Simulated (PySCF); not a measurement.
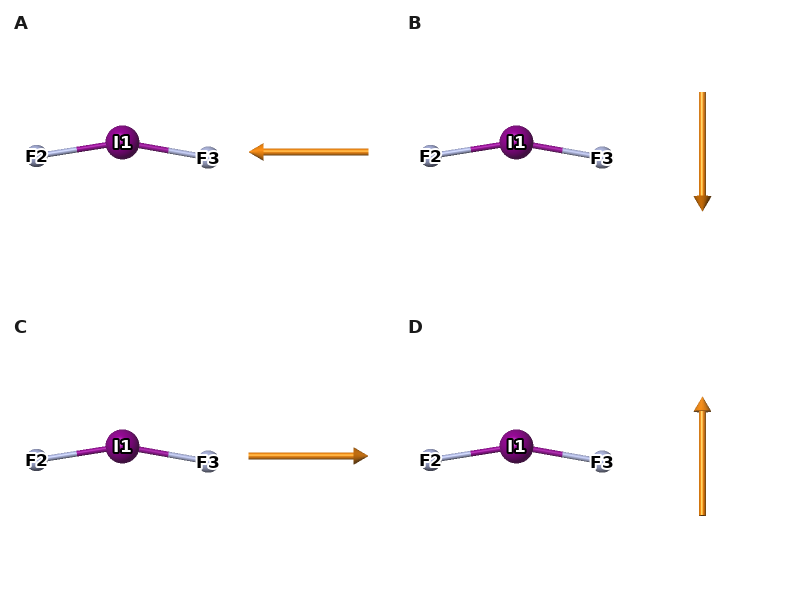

The same molecule four times, each with an arrow. The species is neutral and a spin doublet. Computed geometry: PBE0/def2-TZVP with core potentials optimisation. Level of theory: UKS-based PBE0, I def2-TZVP with ECP28, F def2-TZVP; scalar-relativistic core potentials; density fitting (PySCF 2.14.0).

Which arrow points along the dipole moment, from the negative to the positive end?

Answer. D. The dipole moment is 0.88 D; it points from the side of F2, F3 to the side of I1 (the outermost atoms at the two ends).

Time and hardware: the PySCF run behind this (3 atoms in its input) took 36 s (wall time) on 4 threads (processor not recorded).
